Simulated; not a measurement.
**Single-point calculation, with input and output: CH2NOSi**

System: CH2NOSi, multiplicity 2, SMILES O=C=N[SiH2].
Method: HF/def2-TZVP, UHF.

The geometry was optimised with B3LYP/def2-SVP.

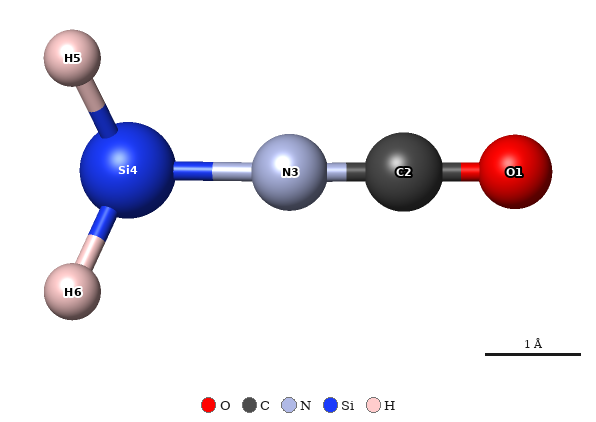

**Figure 1.** The structure (ball-and-stick view, seen on its broad side; atoms are numbered from 1 in the order of the input). Bond lengths as drawn: C–N 1.20 Å, C–O 1.17 Å, H–Si 1.49 Å and N–Si 1.72 Å.

The input:
```yaml
crystal:
  periodic: [false, false, false]
  atoms:
    - {symbol: O, position_ang: [1.127820, -2.007591, 1.647804]}
    - {symbol: C, position_ang: [0.649754, -1.195671, 0.951024]}
    - {symbol: N, position_ang: [0.171162, -0.348615, 0.245145]}
    - {symbol: Si, position_ang: [-0.698091, 0.608574, -0.895264]}
    - {symbol: H, position_ang: [0.274891, 1.237201, -1.837791]}
    - {symbol: H, position_ang: [-1.483535, 1.642201, -0.157118]}
basis:
  gaussian:
    orbitals: def2-TZVP
magnetization:
  spin_polarized: true
  initial_magnetization: 1
hamiltonian:
  xc: hf
```

Launched with:
```bash
dft run molecule.yaml --threads 1 --pin off --max-ram 3480MiB --events-out events.jsonl --progress --plain --runs-dir runs
```

Output:
```
Functional definition: HF
  name "HF"
  exchange = exact_x
  correlation = 0
993 factors; their error is unknown
mean field evaluation 1: about -12442.1439 eV, gradient 2.6e1 eV
mean field evaluation 2: about -12444.3130 eV, gradient 1.5e1 eV
mean field evaluation 4: about -12445.2102 eV, gradient 1.1e0 eV
mean field evaluation 8: about -12445.2240 eV, gradient 8.3e-2 eV
mean field -12445.46013666 eV, -457.3622241864 hartree, gradient 2.7e-5 eV, S^2 0.755412; 0 other end points of the search recorded, 0 dependent functions left out
reference -12445.46013666 eV, -457.3622241864 hartree; 19, 18 occupied and 123, 124 virtual orbitals, 993 factors
Total energy: -12445.46013666 eV, -457.3622241864 hartree
```

Key numbers:

- outcome: converged
- total energy: −457.362224 hartree
- basis functions: 142
- ⟨S²⟩: 0.755
- SCF solution under orbital rotations: stable
- hardware: 1 thread of Arm Neoverse V2, 112 GiB of memory available, shared host
- wall time: 2.6 s
- peak memory: 0.26 GiB
